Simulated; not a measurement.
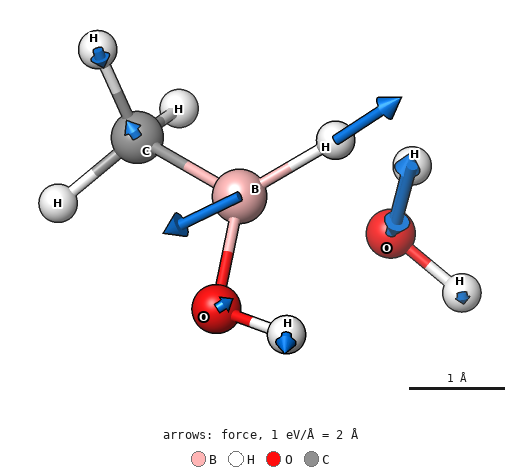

Starting geometry of CH7BO2 with the computed forces as blue arrows. Style: ball-and-stick. Shown from a free direction.

The run was meant to prepare an end point of a later path (reaction) calculation, from a guessed geometry; whether the relaxed structure still is that end point isn't judged here.

All numbers below come from RKS LDA/def2-mTZVP. (no spin polarisation; force threshold 0.03 eV/Å; at most 50 steps)

### Is this structure relaxed? If not, where do the atoms go?

It isn't relaxed: the largest force vector, on an O atom, is 0.59 eV/Å. The final displacements have little in common with the starting forces (cosine between the two patterns 0.13). Over 11 accepted moves (14 points after the start) the energy falls by 4.79 kcal/mol. Largest force component: 0.48 eV/Å at the start, 0.027 eV/Å at the end. The line search rejected the trial steps at points 8, 11, 13 of the run, counted from 0. The largest move after the best rigid fit is that of an H atom, 1.18 Å. Largest moves by element: H 1.18 Å, O 0.49 Å, B 0.39 Å, C 0.11 Å. Among the contacts that change: B–O 2.610 → 1.813 Å, B–O 1.356 → 1.416 Å, B–H 1.204 → 1.225 Å, B–C 1.545 → 1.566 Å. Bond angles that change, for instance: O–B–C 119.7° → 115.1°, B–C–H 110.7° → 113.2°, H–B–C 121.7° → 119.6°. Cost: 19 s on 2 threads of Arm Neoverse V1, on a shared host, peak memory 0.13 GiB.
